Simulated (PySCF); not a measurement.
# MnCl6−: ligand-field states

Aim: compute the ligand-field states of MnCl6−.

Programs: PySCF 2.14.0, with routines of our own; each step states its level. All values are computed. Atoms count from 0.

## (1) The starting structure

7 atoms, charge -1, states of the metal's open shell are computed; geometry from: model geometry, bond lengths from ionic radii.

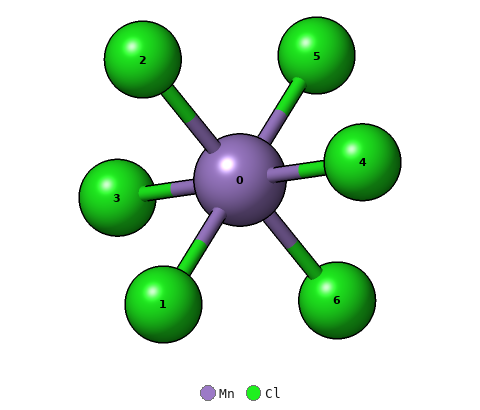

The starting geometry (manganese light purple, chlorine green); sticks join atoms by distance alone.

## (2) Ligand-field states: state-averaged CASSCF in water

The job: settings as JSON, then the geometry in Å.

```
{"job": {"kind": "lf", "basis": {"metal": "x2c-TZVPall", "ligand": "x2c-SVPall"}, "nevpt": true, "solvent": "water"}, "charge": -1, "metal": "Mn", "open_shell": "d2"}
Mn     0.000000     0.000000     0.000000
Cl     1.527350    -0.881816     1.247077
Cl     0.000000     1.763632     1.247077
Cl    -1.527350    -0.881816     1.247077
Cl     1.527350     0.881816    -1.247077
Cl    -1.527350     0.881816    -1.247077
Cl    -0.000000    -1.763632    -1.247077
```

Level: state-averaged CASSCF of the metal d shell, SC-NEVPT2 on the averaged canonical orbitals, state-interaction spin-orbit coupling.

Started as:

```bash
$ OMP_NUM_THREADS=1 python lf_run.py task.json out
```

One launch serves the whole session: the jobs run in the order shown.

Standard output:

```text
basis functions 156, electrons 128, active (2e, 5o)
stage 1: DIIS on the effective Fock matrix, level shift 0.30
cycle   1  E = -3915.0566369127  dE = -3.915e+03  max|g| = 3.156e+00
cycle   2  E = -3919.7839403040  dE = -4.727e+00  max|g| = 7.544e-01
cycle   3  E = -3919.1718019358  dE =  6.121e-01  max|g| = 1.471e+00
cycle   4  E = -3919.8777848277  dE = -7.060e-01  max|g| = 1.014e+00
cycle   5  E = -3917.2006302585  dE =  2.677e+00  max|g| = 1.930e+00
cycle   6  E = -3919.6120893169  dE = -2.411e+00  max|g| = 1.035e+00
cycle   7  E = -3915.2218715531  dE =  4.390e+00  max|g| = 3.226e+00
cycle   8  E = -3912.6610353768  dE =  2.561e+00  max|g| = 4.461e+00
cycle   9  E = -3907.7523676769  dE =  4.909e+00  max|g| = 4.516e+00
cycle  10  E = -3911.8276809699  dE = -4.075e+00  max|g| = 4.169e+00
cycle  11  E = -3913.7268525416  dE = -1.899e+00  max|g| = 4.284e+00
cycle  12  E = -3913.3304110258  dE =  3.964e-01  max|g| = 4.794e+00
cycle  13  E = -3913.5352931398  dE = -2.049e-01  max|g| = 4.624e+00
cycle  14  E = -3913.1421957067  dE =  3.931e-01  max|g| = 4.905e+00
cycle  15  E = -3912.1564304404  dE =  9.858e-01  max|g| = 3.692e+00
stage 2: quasi-Newton rotations from the point of smallest gradient
cycle  17  E = -3920.7241073965  dE = -9.402e-01  max|g| = 6.371e-01
cycle  18  E = -3921.1919725949  dE = -4.679e-01  max|g| = 5.966e-01
cycle  20  E = -3921.5920992131  dE = -4.001e-01  max|g| = 1.446e-01
cycle  21  E = -3921.6438969455  dE = -5.180e-02  max|g| = 6.976e-02
cycle  22  E = -3921.6446002771  dE = -7.033e-04  max|g| = 1.123e-01
cycle  23  E = -3921.6481890994  dE = -3.589e-03  max|g| = 7.626e-02
cycle  24  E = -3921.6498831556  dE = -1.694e-03  max|g| = 1.351e-02
cycle  25  E = -3921.6501296098  dE = -2.465e-04  max|g| = 5.666e-03
cycle  26  E = -3921.6502270058  dE = -9.740e-05  max|g| = 2.909e-03
cycle  27  E = -3921.6502352142  dE = -8.208e-06  max|g| = 4.433e-04
cycle  28  E = -3921.6502355266  dE = -3.125e-07  max|g| = 1.124e-04
cycle  29  E = -3921.6502355462  dE = -1.956e-08  max|g| = 2.846e-05
cycle  30  E = -3921.6502355469  dE = -6.598e-10  max|g| = 3.626e-06
converged average energy = -3921.6502355469

 mult deg   label        CASSCF/cm-1   NEVPT2/cm-1
   3   3   3T1g                0.2           0.2
   1   2   1Eg             13939.9       11633.5
   1   3   1T2g            13475.1       11901.7
   1   1   1A1g            32384.0       26341.0
   3   3   3T2g            22925.8       40005.4
   3   3   3T1g            31526.6       44103.5
   1   3   1T2g            32160.9       46005.6
   1   3   1T1g            35320.8       48430.4
   3   1   3A2g            60469.0       49328.3
   1   2   1Eg             69971.5       50749.3
   1   1   1A1g            80756.3       51172.1

spin-orbit levels / cm-1
      0.00  x1  3T1g 1.00
      0.02  x1  3T1g 1.00
      2.80  x1  3T1g 1.00
      2.82  x1  3T1g 1.00
      3.01  x1  3T1g 1.00
    404.70  x1  3T1g 1.00
    404.89  x1  3T1g 1.00
    404.93  x1  3T1g 1.00
    596.41  x1  3T1g 1.00
  11846.40  x1  1Eg 1.00
  11846.45  x1  1Eg 1.00
  12110.90  x1  1T2g 1.00
  12111.23  x1  1T2g 1.00
  12111.33  x1  1T2g 1.00
  26552.13  x1  1A1g 1.00
  40038.39  x1  3T2g 1.00
  40115.53  x1  3T2g 1.00
  40115.65  x1  3T2g 1.00
  40115.70  x1  3T2g 1.00
  40286.12  x1  3T2g 1.00
  40286.14  x1  3T2g 1.00
  40292.40  x1  3T2g 1.00
  40292.43  x1  3T2g 1.00
  40292.58  x1  3T2g 1.00
  44072.89  x1  3T1g 1.00
  44201.97  x1  3T1g 1.00
  44202.24  x1  3T1g 1.00
  44202.27  x1  3T1g 1.00
  44399.57  x1  3T1g 0.98
  44399.68  x1  3T1g 0.98
```

It took 29 s on 1 thread of Arm Neoverse N1, shared host; peak memory 0.41 GiB.

Warnings kept with the result: an active orbital is not mainly the metal shell.

An active orbital is only 51 % metal, under the run's own bar for a metal shell, so levels, ζ, ground spin and magnetism of this run may not be those of the metal's shell and are not read here.

## (3) Ligand-field states: state-averaged CASSCF (polar angle and twist at [50, 60]°) in water

The job: settings as JSON, then the geometry in Å.

```
{"job": {"kind": "lf", "basis": {"metal": "x2c-TZVPall", "ligand": "x2c-SVPall"}, "nevpt": true, "solvent": "water", "reuse": true}, "charge": -1, "metal": "Mn", "open_shell": "d2"}
Mn     0.000000     0.000000     0.000000
Cl     1.432974    -0.827328     1.388421
Cl     0.000000     1.654656     1.388421
Cl    -1.432974    -0.827328     1.388421
Cl     1.432974     0.827328    -1.388421
Cl    -1.432974     0.827328    -1.388421
Cl    -0.000000    -1.654656    -1.388421
```

Method: state-averaged CASSCF of the metal d shell, SC-NEVPT2 on the averaged canonical orbitals, state-interaction spin-orbit coupling.

Standard output:

```text
basis functions 156, electrons 128, active (2e, 5o)
start from the orbitals of the previous structure
stage 1: DIIS on the effective Fock matrix, level shift 0.30
cycle   1  E = -3919.7162881019  dE = -3.920e+03  max|g| = 2.656e+00
cycle   2  E = -3920.3526698479  dE = -6.364e-01  max|g| = 5.014e-01
cycle   3  E = -3920.6009749505  dE = -2.483e-01  max|g| = 1.105e+00
cycle   4  E = -3920.8104483782  dE = -2.095e-01  max|g| = 6.076e-01
cycle   5  E = -3920.7798057706  dE =  3.064e-02  max|g| = 7.831e-01
cycle   6  E = -3919.9404640162  dE =  8.393e-01  max|g| = 1.492e+00
cycle   7  E = -3918.6997176603  dE =  1.241e+00  max|g| = 2.129e+00
cycle   8  E = -3917.5611893264  dE =  1.139e+00  max|g| = 2.674e+00
cycle   9  E = -3916.3376982221  dE =  1.223e+00  max|g| = 3.440e+00
cycle  10  E = -3916.0181900482  dE =  3.195e-01  max|g| = 3.207e+00
cycle  11  E = -3916.5884374444  dE = -5.702e-01  max|g| = 3.179e+00
cycle  12  E = -3916.6451412231  dE = -5.670e-02  max|g| = 3.056e+00
cycle  13  E = -3916.3548967125  dE =  2.902e-01  max|g| = 3.148e+00
cycle  14  E = -3916.1991887306  dE =  1.557e-01  max|g| = 3.376e+00
cycle  15  E = -3916.0166145140  dE =  1.826e-01  max|g| = 2.743e+00
stage 2: quasi-Newton rotations from the point of smallest gradient
cycle  17  E = -3920.4712538657  dE = -1.186e-01  max|g| = 3.933e-01
cycle  18  E = -3920.7841828505  dE = -3.129e-01  max|g| = 3.165e-01
cycle  19  E = -3921.0161889497  dE = -2.320e-01  max|g| = 4.473e-01
cycle  21  E = -3921.3404818225  dE = -3.243e-01  max|g| = 4.881e-01
cycle  22  E = -3921.4957768408  dE = -1.553e-01  max|g| = 3.486e-01
cycle  25  E = -3921.5582531237  dE = -6.248e-02  max|g| = 1.564e-01
cycle  26  E = -3921.5958829841  dE = -3.763e-02  max|g| = 5.227e-02
cycle  27  E = -3921.6099018367  dE = -1.402e-02  max|g| = 4.430e-02
cycle  28  E = -3921.6192151636  dE = -9.313e-03  max|g| = 5.210e-02
cycle  29  E = -3921.6220601405  dE = -2.845e-03  max|g| = 1.696e-02
cycle  30  E = -3921.6228354965  dE = -7.754e-04  max|g| = 5.317e-03
cycle  31  E = -3921.6229028599  dE = -6.736e-05  max|g| = 2.542e-03
cycle  32  E = -3921.6229279594  dE = -2.510e-05  max|g| = 1.763e-03
cycle  33  E = -3921.6229351099  dE = -7.150e-06  max|g| = 9.972e-04
cycle  34  E = -3921.6229372364  dE = -2.127e-06  max|g| = 3.412e-04
cycle  35  E = -3921.6229374818  dE = -2.454e-07  max|g| = 2.149e-04
cycle  36  E = -3921.6229375451  dE = -6.332e-08  max|g| = 8.132e-05
cycle  37  E = -3921.6229375629  dE = -1.780e-08  max|g| = 2.884e-05
cycle  38  E = -3921.6229375666  dE = -3.681e-09  max|g| = 2.119e-05
cycle  39  E = -3921.6229375672  dE = -5.552e-10  max|g| = 9.039e-06
converged average energy = -3921.6229375672

 mult deg   label        CASSCF/cm-1   NEVPT2/cm-1
   3   2   3Eg                 0.5           0.5
   3   1   3A2g              565.3         237.2
   1   2   1Eg             14137.2       11749.8
   1   2   1Eg             13662.3       11959.4
   1   1   1A1g            13763.6       12140.5
   1   1   1A1g            33502.8       34143.2
   1   1   1A1g            31589.2       39468.9
   3   1   3A1g            22879.6       40998.7
   3   2   3Eg             23337.6       41126.3
   3   1   3A2g            30845.3       44865.6
   3   2   3Eg             32042.6       45106.3
   1   2   1Eg             32226.5       46903.1
   1   2   1Eg             35576.5       49163.8
   1   1   1A2g            35219.5       49280.2
   3   1   3A2g            62012.9       49337.4
   1   1   1A1g            81924.3       50155.5
   1   2   1Eg             71358.7       50341.2

spin-orbit levels / cm-1
      0.00  x2  3Eg 1.00
    113.78  x1  3Eg 0.77 3A2g 0.23
    114.49  x1  3Eg 0.77 3A2g 0.23
    182.08  x1  3Eg 0.52 3A2g 0.48
    440.93  x1  3Eg 1.00
    561.29  x1  3A2g 0.77 3Eg 0.23
    561.50  x1  3A2g 0.77 3Eg 0.23
    707.86  x1  3A2g 0.52 3Eg 0.48
  11978.31  x1  1Eg 1.00
  11979.60  x1  1Eg 1.00
  12184.73  x1  1Eg 1.00
  12185.46  x1  1Eg 1.00
  12367.17  x1  1A1g 1.00
  34364.01  x1  1A1g 1.00
  39681.43  x1  1A1g 1.00
  41125.07  x1  3A1g 0.56 3Eg 0.44
  41172.77  x2  3A1g 0.83 3Eg 0.17
  41237.44  x1  3Eg 1.00
  41335.78  x1  3Eg 0.56 3A1g 0.44
  41370.17  x1  3Eg 0.83 3A1g 0.17
  41370.24  x1  3Eg 0.83 3A1g 0.17
  41447.14  x2  3Eg 1.00
  44974.69  x1  3A2g 0.66 3Eg 0.34
  45052.92  x1  3A2g 0.86 3Eg 0.13
  45053.21  x1  3A2g 0.86 3Eg 0.13
  45219.37  x1  3Eg 1.00
  45325.26  x1  3Eg 0.66 3A2g 0.34
  45359.39  x1  3Eg 0.86 3A2g 0.13
  45361.37  x1  3Eg 0.86 3A2g 0.12
  45431.23  x1  3Eg 0.99
```

Run time: 31 s. Hardware: 1 thread of Arm Neoverse N1, shared host; peak memory 0.42 GiB.

Warnings kept with the result: an active orbital is not mainly the metal shell.

An active orbital is only 50 % metal, under the run's own bar for a metal shell, so levels, ζ, ground spin and magnetism of this run may not be those of the metal's shell and are not read here.

## (4) Ligand-field states: state-averaged CASSCF (polar angle and twist at [59, 60]°) in water

The job: settings as JSON, then the geometry in Å.

```
{"job": {"kind": "lf", "basis": {"metal": "x2c-TZVPall", "ligand": "x2c-SVPall"}, "nevpt": true, "solvent": "water", "reuse": true}, "charge": -1, "metal": "Mn", "open_shell": "d2"}
Mn     0.000000     0.000000     0.000000
Cl     1.603430    -0.925741     1.112482
Cl     0.000000     1.851481     1.112482
Cl    -1.603430    -0.925741     1.112482
Cl     1.603430     0.925741    -1.112482
Cl    -1.603430     0.925741    -1.112482
Cl    -0.000000    -1.851481    -1.112482
```

Method: state-averaged CASSCF of the metal d shell, SC-NEVPT2 on the averaged canonical orbitals, state-interaction spin-orbit coupling.

Standard output:

```text
basis functions 156, electrons 128, active (2e, 5o)
start from the orbitals of the previous structure
stage 1: DIIS on the effective Fock matrix, level shift 0.30
cycle   1  E = -3916.5007145667  dE = -3.917e+03  max|g| = 3.534e+00
cycle   2  E = -3919.9307739186  dE = -3.430e+00  max|g| = 7.569e-01
cycle   3  E = -3920.6919923187  dE = -7.612e-01  max|g| = 1.102e+00
cycle   4  E = -3919.3790756608  dE =  1.313e+00  max|g| = 1.262e+00
cycle   5  E = -3919.1701488426  dE =  2.089e-01  max|g| = 1.418e+00
cycle   6  E = -3918.1710678473  dE =  9.991e-01  max|g| = 2.342e+00
cycle   7  E = -3916.5560941874  dE =  1.615e+00  max|g| = 3.672e+00
cycle   8  E = -3915.4245510229  dE =  1.132e+00  max|g| = 4.019e+00
cycle   9  E = -3914.7516259119  dE =  6.729e-01  max|g| = 4.022e+00
cycle  10  E = -3914.1183357109  dE =  6.333e-01  max|g| = 3.880e+00
cycle  11  E = -3913.9861183995  dE =  1.322e-01  max|g| = 3.816e+00
cycle  12  E = -3915.0171434138  dE = -1.031e+00  max|g| = 3.845e+00
cycle  13  E = -3916.1781240156  dE = -1.161e+00  max|g| = 3.684e+00
cycle  14  E = -3920.7036715603  dE = -4.526e+00  max|g| = 1.298e+00
cycle  15  E = -3920.7119752752  dE = -8.304e-03  max|g| = 1.022e+00
stage 2: quasi-Newton rotations from the point of smallest gradient
cycle  17  E = -3920.1547364156  dE = -2.240e-01  max|g| = 5.169e-01
cycle  18  E = -3920.6141714323  dE = -4.594e-01  max|g| = 4.278e-01
cycle  19  E = -3920.8664396107  dE = -2.523e-01  max|g| = 4.736e-01
cycle  21  E = -3921.1131278014  dE = -2.467e-01  max|g| = 4.605e-01
cycle  22  E = -3921.4464155304  dE = -3.333e-01  max|g| = 2.096e-01
cycle  24  E = -3921.4856935451  dE = -3.928e-02  max|g| = 4.653e-01
cycle  25  E = -3921.5733604942  dE = -8.767e-02  max|g| = 3.184e-01
cycle  26  E = -3921.6164163444  dE = -4.306e-02  max|g| = 6.997e-02
cycle  27  E = -3921.6254563656  dE = -9.040e-03  max|g| = 5.862e-02
cycle  28  E = -3921.6289232505  dE = -3.467e-03  max|g| = 3.243e-02
cycle  29  E = -3921.6298631876  dE = -9.399e-04  max|g| = 1.058e-02
cycle  30  E = -3921.6299713756  dE = -1.082e-04  max|g| = 5.201e-03
cycle  31  E = -3921.6299928793  dE = -2.150e-05  max|g| = 1.970e-03
cycle  32  E = -3921.6299975399  dE = -4.661e-06  max|g| = 9.022e-04
cycle  33  E = -3921.6299986636  dE = -1.124e-06  max|g| = 4.778e-04
cycle  34  E = -3921.6299988596  dE = -1.960e-07  max|g| = 1.617e-04
cycle  35  E = -3921.6299988999  dE = -4.028e-08  max|g| = 9.108e-05
cycle  36  E = -3921.6299989060  dE = -6.177e-09  max|g| = 3.425e-05
cycle  37  E = -3921.6299989075  dE = -1.489e-09  max|g| = 1.453e-05
cycle  38  E = -3921.6299989078  dE = -2.397e-10  max|g| = 8.046e-06
converged average energy = -3921.6299989078

 mult deg   label        CASSCF/cm-1   NEVPT2/cm-1
   3   1   3A2g                0.0           0.0
   3   2   3Eg               617.3         509.8
   1   2   1Eg             14344.2       12006.2
   1   2   1Eg             13941.0       12256.6
   1   1   1A1g            13808.1       12287.4
   1   1   1A1g            33736.4       35077.6
   1   1   1A1g            31762.2       39114.1
   3   2   3Eg             23255.5       41040.0
   3   1   3A1g            23679.5       41175.7
   3   2   3Eg             31551.5       45007.7
   3   1   3A2g            32522.0       45176.6
   1   2   1Eg             32491.6       46857.6
   1   2   1Eg             35671.0       49217.8
   1   1   1A2g            35731.3       49365.4
   3   1   3A2g            61921.7       49590.6
   1   1   1A1g            81897.1       50613.7
   1   2   1Eg             71289.4       50682.3

spin-orbit levels / cm-1
      0.00  x1  3A2g 0.88 3Eg 0.12
     33.68  x1  3A2g 0.88 3Eg 0.11
     33.74  x1  3A2g 0.88 3Eg 0.11
    443.37  x2  3Eg 1.00
    696.88  x1  3Eg 0.88 3A2g 0.12
    697.29  x1  3Eg 0.88 3A2g 0.11
    796.76  x1  3Eg 1.00
    900.96  x1  3Eg 0.88 3A2g 0.12
  12126.15  x1  1Eg 1.00
  12126.63  x1  1Eg 1.00
  12373.97  x1  1Eg 1.00
  12374.02  x1  1Eg 1.00
  12404.05  x1  1A1g 1.00
  35187.48  x1  1A1g 1.00
  39215.45  x1  1A1g 1.00
  41021.35  x1  3Eg 0.79 3A1g 0.21
  41086.31  x1  3Eg 1.00
  41091.56  x1  3Eg 0.79 3A1g 0.21
  41092.20  x1  3Eg 0.78 3A1g 0.21
  41204.08  x1  3Eg 1.00
  41204.09  x1  3Eg 1.00
  41332.31  x1  3A1g 0.78 3Eg 0.21
  41332.46  x1  3A1g 0.78 3Eg 0.21
  41352.55  x1  3A1g 0.79 3Eg 0.20
  44929.23  x1  3Eg 0.82 3A2g 0.18
  45014.43  x1  3Eg 1.00
  45071.90  x1  3Eg 0.80 3A2g 0.20
  45072.22  x1  3Eg 0.80 3A2g 0.20
  45218.33  x1  3Eg 0.98
  45218.37  x1  3Eg 0.98
```

Run time: 30 s. Hardware: 1 thread of Arm Neoverse N1, shared host; peak memory 0.43 GiB.

Warnings kept with the result: an active orbital is not mainly the metal shell.

An active orbital is only 51 % metal, under the run's own bar for a metal shell, so levels, ζ, ground spin and magnetism of this run may not be those of the metal's shell and are not read here.

## (5) Ligand-field states: state-averaged CASSCF (polar angle and twist at [54.7356, 45]°) in water

The job: settings as JSON, then the geometry in Å.

```
{"job": {"kind": "lf", "basis": {"metal": "x2c-TZVPall", "ligand": "x2c-SVPall"}, "nevpt": true, "solvent": "water", "reuse": true}, "charge": -1, "metal": "Mn", "open_shell": "d2"}
Mn     0.000000     0.000000     0.000000
Cl     1.629384    -0.674913     1.247077
Cl    -0.230200     1.748544     1.247077
Cl    -1.399184    -1.073631     1.247077
Cl     1.629384     0.674913    -1.247077
Cl    -1.399184     1.073631    -1.247077
Cl    -0.230200    -1.748544    -1.247077
```

Level: state-averaged CASSCF of the metal d shell, SC-NEVPT2 on the averaged canonical orbitals, state-interaction spin-orbit coupling.

Standard output:

```text
basis functions 156, electrons 128, active (2e, 5o)
start from the orbitals of the previous structure
stage 1: DIIS on the effective Fock matrix, level shift 0.30
cycle   1  E = -3917.2983246455  dE = -3.917e+03  max|g| = 1.946e+00
cycle   2  E = -3918.7981858521  dE = -1.500e+00  max|g| = 1.657e+00
cycle   3  E = -3918.1360512563  dE =  6.621e-01  max|g| = 2.448e+00
cycle   4  E = -3919.0645760695  dE = -9.285e-01  max|g| = 1.365e+00
cycle   5  E = -3917.3158001115  dE =  1.749e+00  max|g| = 2.373e+00
cycle   6  E = -3916.4681907408  dE =  8.476e-01  max|g| = 3.186e+00
cycle   7  E = -3917.6086189218  dE = -1.140e+00  max|g| = 2.685e+00
cycle   8  E = -3919.1717459828  dE = -1.563e+00  max|g| = 2.142e+00
cycle   9  E = -3920.9989902484  dE = -1.827e+00  max|g| = 1.037e+00
cycle  10  E = -3921.4704120961  dE = -4.714e-01  max|g| = 2.356e-01
cycle  11  E = -3921.2818574040  dE =  1.886e-01  max|g| = 6.212e-01
cycle  12  E = -3920.9690915207  dE =  3.128e-01  max|g| = 8.765e-01
cycle  13  E = -3920.8076751959  dE =  1.614e-01  max|g| = 9.623e-01
cycle  14  E = -3920.9119403135  dE = -1.043e-01  max|g| = 8.350e-01
cycle  15  E = -3920.9743135789  dE = -6.237e-02  max|g| = 8.588e-01
stage 2: quasi-Newton rotations from the point of smallest gradient
cycle  18  E = -3921.4995224200  dE = -2.911e-02  max|g| = 1.135e-01
cycle  19  E = -3921.5372693134  dE = -3.775e-02  max|g| = 5.210e-02
cycle  20  E = -3921.5657664355  dE = -2.850e-02  max|g| = 5.778e-02
cycle  22  E = -3921.5877580579  dE = -2.199e-02  max|g| = 6.058e-02
cycle  24  E = -3921.6060796678  dE = -1.832e-02  max|g| = 9.783e-02
cycle  25  E = -3921.6148312206  dE = -8.752e-03  max|g| = 1.270e-01
cycle  26  E = -3921.6314390335  dE = -1.661e-02  max|g| = 6.164e-02
cycle  27  E = -3921.6384956794  dE = -7.057e-03  max|g| = 3.027e-02
cycle  28  E = -3921.6409407394  dE = -2.445e-03  max|g| = 1.871e-02
cycle  29  E = -3921.6413751889  dE = -4.344e-04  max|g| = 7.530e-03
cycle  30  E = -3921.6415531375  dE = -1.779e-04  max|g| = 3.497e-03
cycle  31  E = -3921.6416048422  dE = -5.170e-05  max|g| = 2.111e-03
cycle  32  E = -3921.6416305289  dE = -2.569e-05  max|g| = 8.576e-04
cycle  33  E = -3921.6416330086  dE = -2.480e-06  max|g| = 2.905e-04
cycle  34  E = -3921.6416334617  dE = -4.531e-07  max|g| = 1.245e-04
cycle  35  E = -3921.6416335645  dE = -1.028e-07  max|g| = 8.801e-05
cycle  36  E = -3921.6416335833  dE = -1.877e-08  max|g| = 3.530e-05
cycle  37  E = -3921.6416335875  dE = -4.210e-09  max|g| = 1.805e-05
cycle  38  E = -3921.6416335885  dE = -9.468e-10  max|g| = 1.219e-05
cycle  39  E = -3921.6416335887  dE = -2.278e-10  max|g| = 4.490e-06
converged average energy = -3921.6416335887

 mult deg   label        CASSCF/cm-1   NEVPT2/cm-1
   3   2   3E                  0.1           0.1
   3   1   3A2               651.0        4530.8
   1   1   1A1             13562.5       11054.0
   1   2   1E              13889.0       12541.5
   1   2   1E              13164.5       14481.9
   1   1   1A1             31536.1       32806.7
   3   2   3E              22045.3       39274.7
   1   1   1A1             31928.2       40172.6
   3   1   3A1             22565.3       40200.7
   3   2   3E              30538.7       43421.8
   3   1   3A2             30265.1       43614.5
   1   2   1E              31336.9       45185.2
   3   1   3A2             57325.9       47400.5
   1   2   1E              34452.2       47711.4
   1   1   1A2             35138.3       48329.1
   1   2   1E              66919.0       48758.2
   1   1   1A1             77988.9       49525.5

spin-orbit levels / cm-1
      0.00  x2  3E 1.00
    195.23  x1  3E 1.00
    195.33  x1  3E 1.00
    388.46  x1  3E 1.00
    408.23  x1  3E 1.00
   4740.45  x2  3A2 1.00
   4743.71  x1  3A2 1.00
  11266.76  x1  1A1 1.00
  12754.24  x1  1E 1.00
  12754.94  x1  1E 1.00
  14689.61  x1  1E 1.00
  14690.23  x1  1E 1.00
  33011.43  x1  1A1 1.00
  39380.72  x1  3E 0.99
  39382.87  x1  3E 1.00
  39464.67  x1  3E 0.99
  39464.97  x1  3E 0.99
  39561.85  x2  3E 1.00
  40365.51  x1  1A1 0.99
  40400.84  x2  3A1 0.99
  40415.41  x1  3A1 0.99
  43442.35  x1  3E 0.86 3A2 0.14
  43518.26  x1  3E 1.00
  43582.72  x1  3E 0.85 3A2 0.15
  43583.96  x1  3E 0.85 3A2 0.15
  43729.31  x1  3E 0.98
  43729.44  x1  3E 0.98
  43865.50  x1  3A2 0.84 3E 0.15
  43865.61  x1  3A2 0.84 3E 0.16
  43897.27  x1  3A2 0.86 3E 0.14
```

Run time: 31 s. Hardware: 1 thread of Arm Neoverse N1, shared host; peak memory 0.43 GiB.

Warnings kept with the result: an active orbital is not mainly the metal shell.

An active orbital is only 51 % metal, under the run's own bar for a metal shell, so levels, ζ, ground spin and magnetism of this run may not be those of the metal's shell and are not read here.

[end of part 1 of 2]
